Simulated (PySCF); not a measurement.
# CH3F3Si: single-point calculation

- system: CH3F3Si, SMILES C[Si](F)(F)F
- method: B2PLYP/6-31G*, RKS (PySCF 2.14.0)

The geometry comes from this level: PBE0-D4/def2-TZVP.

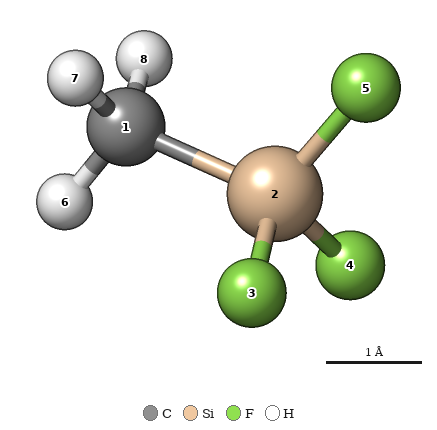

*The structure as given in the input (ball-and-stick view, seen at a tilt; atoms are numbered from 1 in the order of the input).*

Input file (job.py)
```python
from pyscf import gto, dft, mp

molecule = gto.M(
    atom='input.xyz',
    charge=0,
    max_memory=1860,
    verbose=3,
    basis='6-31g*',
    spin=0,
)

myscf = dft.RKS(molecule, xc='0.53*HF + 0.47*B88, 0.73*LYP')
myscf.conv_tol = 1e-10
myscf.grids.level = 5
myscf.kernel()
if not myscf.converged:
    myscf = myscf.newton().run(myscf.mo_coeff, myscf.mo_occ)

pt = mp.MP2(myscf, frozen=9).run()
e_final = myscf.e_tot + 0.27 * pt.e_corr
print('PT2 part  %.8f' % (0.27 * pt.e_corr))
print('Final energy', e_final)
```

File input.xyz
```
8

C     -0.805300    -0.182700     0.524000
Si     0.702800     0.141500    -0.456400
F      1.973400    -0.547200     0.179200
F      0.569400    -0.403000    -1.932400
F      1.014000     1.686000    -0.557800
H     -1.002200    -1.255200     0.579500
H     -0.690300     0.199900     1.540100
H     -1.669800     0.303700     0.067900
```

Run on 1 thread of Intel Xeon @ 2.50GHz (Skylake/Cascade Lake), 12 GiB of memory available, shared host.

Launched with:
```bash
OMP_NUM_THREADS=1 python job.py
```

The program's output
```
converged SCF energy = -628.480163539103
E(RMP2) = -629.350862629015  E_corr = -0.870699089912193
E(SCS-RMP2) = -629.320080520346  E_corr = -0.839916981242808
PT2 part  -0.23508875
Final energy -628.7152522933794
```

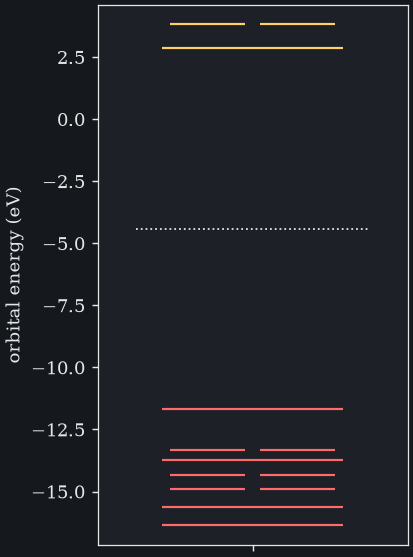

*Orbital energies near the frontier; the dotted line parts filled from empty levels, and levels within 0.02 eV of each other stand side by side.*

Highest filled −11.68 eV, lowest empty 2.86 eV, 14.54 eV apart.

Summary

```csv
quantity,value
outcome,converged
total energy,−628.715252 hartree
SCF energy,−628.480164 hartree
basis functions,80
HOMO,−11.68 eV
LUMO,2.86 eV
dipole moment,2.39 D
wall time,17 s
peak memory,0.41 GiB
```
